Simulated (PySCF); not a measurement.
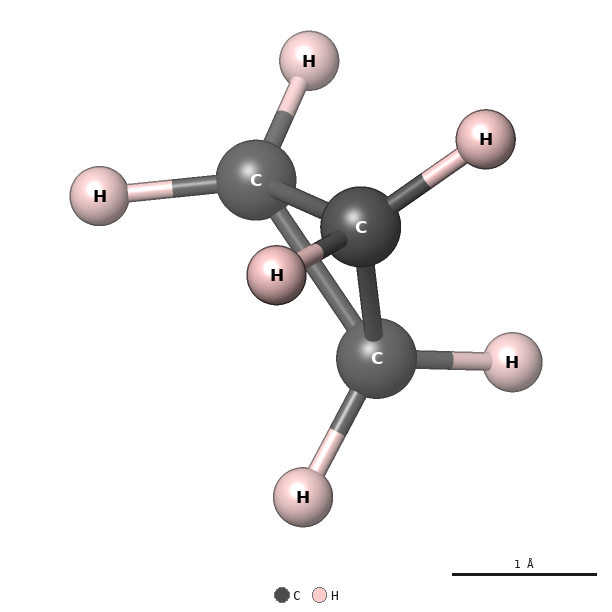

Atoms fade into the background with distance from the viewer. The geometry was computed by an optimisation with PBE0-D3(BJ)/def2-SVP. No frequency run is at hand to confirm it as a minimum. Masses are those of the most abundant isotopes; constants are for the rigid equilibrium geometry.

Q: Classify the rotor and give the rotational constants (MHz).

A: An oblate symmetric top (D3h): A = B = 20192, C = 12668 MHz.

Cost: the PBE0-D3(BJ)/def2-SVP geometry optimisation behind this (9 atoms in its input) took 8.6 s on one thread of Intel Xeon Platinum 8488C, with a peak memory of 0.32 GiB. The host was shared with other jobs.
